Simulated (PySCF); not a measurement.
# One shape, several levels: TlI (thallium iodide)

Wanted: a comparison of 6 runs (B2PLYP/def2-TZVPP, CAM-B3LYP/def2-TZVPP, SVWN5/def2-TZVPP, revPBE/def2-TZVPP, wB97X/def2-TZVPP, SCS-MP2/def2-TZVPP) of TlI (thallium iodide). Input form: a Python script.

Program for the calculation: PySCF 2.14.0.

3 further runs of the same task are left out: 3 set aside as unsound or not needed. Runs told in other sessions of the task aren't counted.

## 1. The structure to begin with

TlI: 2 atoms, total charge 0, spin state singlet. SMILES: `[I][Tl]`. Geometry: a GFN2-xTB relaxation, a rough one for these elements and not checked as a minimum.

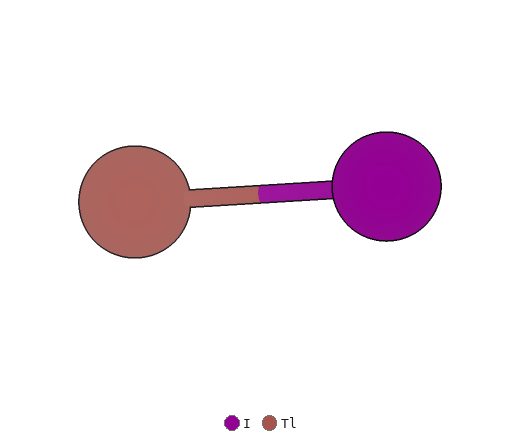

The structure, seen from a chosen angle (iodine purple, thallium brown).

## 2. The energy at B2PLYP/def2-TZVPP (core potential) (run 1)

calc.py reads:

```python
# thallium iodide
from pyscf import gto, dft, mp

molecule = gto.M(
    atom='''
I      0.000000     0.000000     0.000000
Tl     0.000000     0.000000     2.824060
''',
    charge=0,
    basis='def2-tzvpp',
    verbose=4,
    max_memory=1860,
    ecp='def2-svp',
)

mf = dft.RKS(molecule, xc='0.53*HF + 0.47*B88, 0.73*LYP')
mf.conv_tol = 1e-10
mf.grids.level = 5
mf.kernel()
if not mf.converged:
    mf = mf.newton().run(mf.mo_coeff, mf.mo_occ)

pt = mp.MP2(mf, frozen=8).run()
e_tot = mf.e_tot + 0.27 * pt.e_corr
print('PT2 part  %.8f' % (0.27 * pt.e_corr))
print('E(%s) = %.9f' % ('B2PLYP', e_tot))
```

Command:

```console
OMP_NUM_THREADS=1 python calc.py
```

The log of the run:

```text
PySCF version 2.14.0

[... 80 lines left out ...]
converged SCF energy = -469.651919422815
[... 1 line left out ...]
******** <class 'pyscf.mp.mp2.RMP2'> ********
nocc = 15, nmo = 92
frozen orbitals 8
E(RMP2) = -470.647962946911  E_corr = -0.996043524095458
E(SCS-RMP2) = -470.534335743793  E_corr = -0.882416320977524
E_corr(same-spin) = -0.360964509158106
E_corr(oppo-spin) = -0.635079014937352
PT2 part  -0.26893175
E(B2PLYP) = -469.920851174
```

Wall time 19 s (1 thread of Arm Neoverse N1, shared host); peak memory 0.48 GiB.

## 3. The energy at CAM-B3LYP/def2-TZVPP (core potential) (run 2)

calc.py reads:

```python
# thallium iodide
from pyscf import gto, dft

mol = gto.M(
    atom='''
I      0.000000     0.000000     0.000000
Tl     0.000000     0.000000     5.336700
''',
    verbose=4,
    charge=0,
    ecp={'I': 'def2-svp', 'Tl': 'def2-svp'},
    basis='def2-tzvpp',
    max_memory=1860,
    unit='bohr',
)

calc0 = dft.RKS(mol, xc='cam-b3lyp')
calc0.grids.level = 5
calc0.conv_tol = 1e-10
calc0.kernel()
if not calc0.converged:
    calc0 = calc0.newton().run(calc0.mo_coeff, calc0.mo_occ)

e_tot = calc0.e_tot
print('E = %.10f Eh' % e_tot)
```

Command:

```console
OMP_NUM_THREADS=1 python calc.py
```

The log of the run:

```text
PySCF version 2.14.0

[... 78 lines left out ...]
converged SCF energy = -470.276955622194
E = -470.2769556222 Eh
```

Wall time 46 s (1 thread of Arm Neoverse N1, shared host); peak memory 0.48 GiB.

Runs 3 to 5 aren't shown in full; the table further down has their settings and results.

## 4. The energy at SCS-MP2/def2-TZVPP (core potential) (run 6)

calc.py reads:

```python
from pyscf import gto, mp

mol = gto.M(
    atom='I 0.000000 0.000000 0.000000; Tl 0.000000 0.000000 2.824060',
    charge=0,
    verbose=3,
    max_memory=1860,
    ecp={'I': 'def2-svp', 'Tl': 'def2-svp'},
    basis='def2-tzvpp',
    spin=0,
)

mf = mol.RHF()
mf.conv_tol = 1e-10
mf.kernel()
if not mf.converged:
    mf = mf.newton().run(mf.mo_coeff, mf.mo_occ)

pt = mp.MP2(mf, frozen=8).run()
e_tot = mf.e_tot + 1.2 * pt.e_corr_os + pt.e_corr_ss / 3
print('E = %.10f Eh' % e_tot)
```

Command:

```console
OMP_NUM_THREADS=1 python calc.py
```

The log of the run:

```text
converged SCF energy = -468.2657659736
E(RMP2) = -469.12201883057  E_corr = -0.856252856970159
E(SCS-RMP2) = -469.022308184543  E_corr = -0.756542210942816
E = -469.0223081845 Eh
```

It took 5.4 s on 1 thread of Arm Neoverse N1, shared host; peak memory 0.27 GiB.

## 5. The series

```
run                                  level  frozen core orbitals  integration grid  energy (Eh)  dipole moment (D) of the reference  HOMO energy (eV)  LUMO energy (eV)  wall time
  1     B2PLYP/def2-TZVPP (core potential)                     8                 5  -469.920851                                4.62             -7.57             -1.11       19 s
  2  CAM-B3LYP/def2-TZVPP (core potential)                     –                 5  -470.276956                                4.56             -7.99             -1.18       46 s
  3      SVWN5/def2-TZVPP (core potential)                     –                 5  -469.670724                                4.01             -6.14             -2.79       11 s
  4     revPBE/def2-TZVPP (core potential)                     –                 5  -470.438736                                4.16             -5.86             -2.44       16 s
  5      wB97X/def2-TZVPP (core potential)                     –                 5  -470.388952                                4.62             -8.85             -0.29       46 s
  6    SCS-MP2/def2-TZVPP (core potential)                     8                 –  -469.022308                                4.82             -8.81              0.31      5.4 s
```

## 6. Summary of results

| quantity | value |
| --- | --- |
| run 6: total energy | -469.02231 Eh |
| run 6: dipole moment (Hartree–Fock density) | 4.82 D |
| run 6: HOMO energy (Hartree–Fock orbitals) | -8.81 eV |
| run 6: LUMO energy (Hartree–Fock orbitals) | 0.31 eV |
| run 6: HOMO–LUMO gap (Hartree–Fock orbitals) | 9.12 eV |
| run 6: correlation energy (8 core orbitals frozen) | -756.5 mEh |

What this shows: Over runs 1, 2, 3, 4, 5 the dipole moment (its size) runs from 4.01 D (SVWN5/def2-TZVPP) to 4.62 D (wB97X/def2-TZVPP). Over runs 1, 2, 3, 4, 5 the HOMO–LUMO gap runs from 3.34 eV (SVWN5/def2-TZVPP) to 8.56 eV (wB97X/def2-TZVPP). Totals of different functionals can't be ranked against each other. All runs together took 2.4 min, the longest 46 s.
